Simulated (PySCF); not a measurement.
## Electronic structure of C3H11AlClN (SMILES C[N+](C)(C)[AlH2-][Cl]) in real space

```yaml
atoms:
  - { symbol: C, position_ang: [-1.1924, 0.8715, -0.2983] }
  - { symbol: N, position_ang: [-0.1371, -0.0616, 0.0663] }
  - { symbol: C, position_ang: [-0.4189, -1.3764, -0.4896] }
  - { symbol: C, position_ang: [-0.0059, -0.1260, 1.5139] }
  - { symbol: Al, position_ang: [1.5987, 0.7098, -0.7726] }
  - { symbol: Cl, position_ang: [3.0924, -0.5885, -0.2707] }
  - { symbol: H, position_ang: [-2.1637, 0.5587, 0.0973] }
  - { symbol: H, position_ang: [-0.9417, 1.8580, 0.0882] }
  - { symbol: H, position_ang: [-1.2454, 0.9398, -1.3837] }
  - { symbol: H, position_ang: [-1.3829, -1.7630, -0.1431] }
  - { symbol: H, position_ang: [0.3726, -2.0674, -0.2016] }
  - { symbol: H, position_ang: [-0.4277, -1.3037, -1.5777] }
  - { symbol: H, position_ang: [0.7793, -0.8350, 1.7742] }
  - { symbol: H, position_ang: [0.2869, 0.8570, 1.8843] }
  - { symbol: H, position_ang: [-0.9432, -0.4301, 1.9910] }
  - { symbol: H, position_ang: [1.1311, 0.6899, -2.2588] }
  - { symbol: H, position_ang: [1.5910, 2.0790, -0.0288] }
```

Geometry: GFN2-xTB.

The calculation used PySCF 2.14.0, PBE0/pcSseg-1, SCF density, gas phase, non-relativistic.

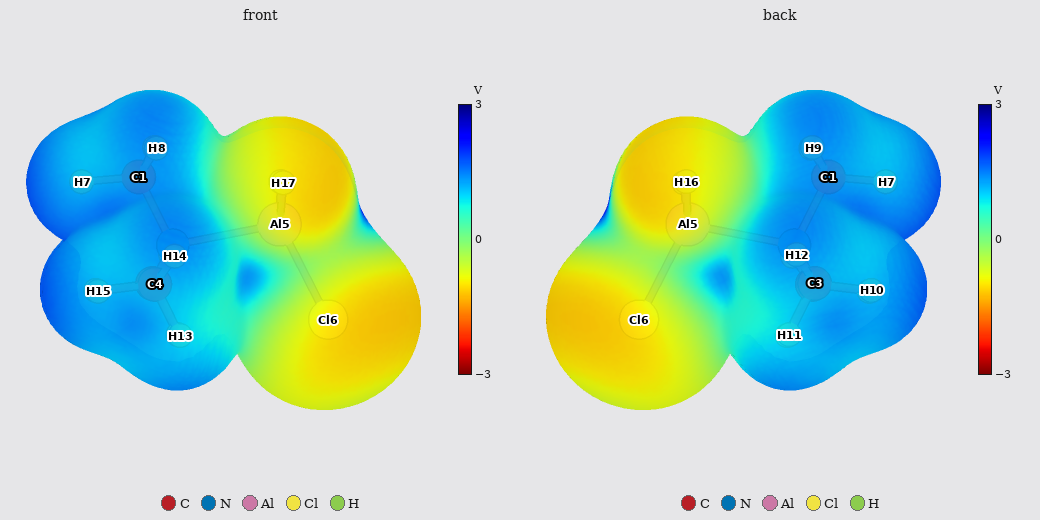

Figure 1. The molecular electrostatic potential painted on the density surface at 0.004 e/bohr³, seen from the front and from behind; the colour scale runs from red (negative) to blue (positive).

### Describe the electrostatic potential map.

The most negative region (about −1.2 V) lies over Cl6, H16 and H17, the most positive (about +2.0 V) over Al5.

### How polar is the molecule by this calculation?

Its dipole moment is 5.81 D.

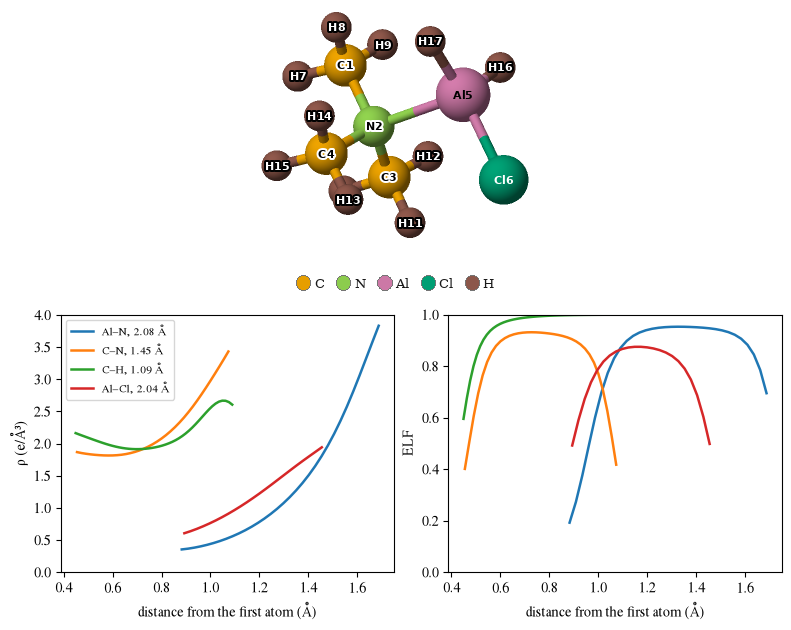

Figure 2. Total electron density and ELF along straight lines between neighbouring atoms. The curves leave out the atomic cores. The structure is drawn too.

### Compare the contacts.

Al–N (2.08 Å): the density is about 0.48 e/Å³ at the midpoint; the ELF peaks at about 0.95 in the valence shell of N, 0.8 Å from its nucleus, and is about 0.75 at the midpoint.
C–N (1.45 Å): ρ at the midpoint is about 1.9 e/Å³; the ELF peaks at about 0.95 between the atoms (localised, covalent bonding).
C–H (1.09 Å): ρ is about 2 e/Å³ halfway; the ELF climbs to about 1 towards the hydrogen, as it does in any bond to H; a covalent bond by its length.
Al–Cl (2.04 Å): ρ is about 0.8 e/Å³ halfway; the ELF peaks at about 0.85 in the valence shell of Cl, 0.9 Å from its nucleus, and is about 0.80 at the midpoint.

Cost: the PBE0/pcSseg-1 NMR shielding run behind this (17 atoms in its input) took 52 s of wall time on one thread of Arm Neoverse N1, with a peak memory of 0.72 GiB. The host was shared with other jobs, which can slow a run.
